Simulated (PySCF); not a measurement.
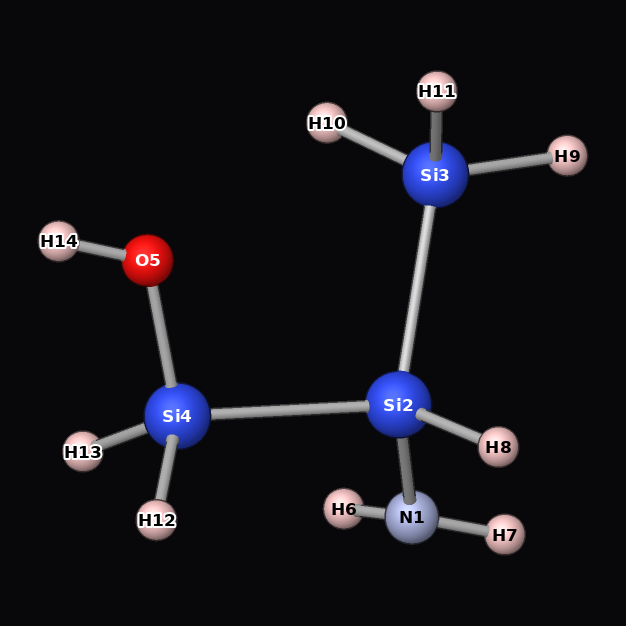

The questions are on isotropic NMR shieldings of the H atoms. The computed structure is the end point of a PBE0-D3(BJ)/def2-SVP optimisation. No frequency run is at hand to confirm it as a minimum. Method: GIAO KT2/pcSseg-1 NMR shielding, non-relativistic, gas phase (PySCF 2.14.0).

Q: Which H atom is the most shielded (lowest chemical shift)?

A: H6 (32.10 ppm).

Q: Which H atom is the least shielded (highest chemical shift)?

A: H12 (25.55 ppm).

Q: How wide is the range of H shifts?

A: 6.55 ppm.

List the isotropic NMR shieldings of the H atoms.

```csv
atom,σ (ppm)
H6,32.10
H7,31.75
H8,25.66
H9,27.74
H10,27.73
H11,27.66
H12,25.55
H13,25.73
H14,31.26
```

Timing: the KT2/pcSseg-1 NMR shielding run behind this (14 atoms in its input) needed 17 s of wall time on one thread of Arm Neoverse V2, with a peak memory of 0.79 GiB. The host was shared with other jobs.
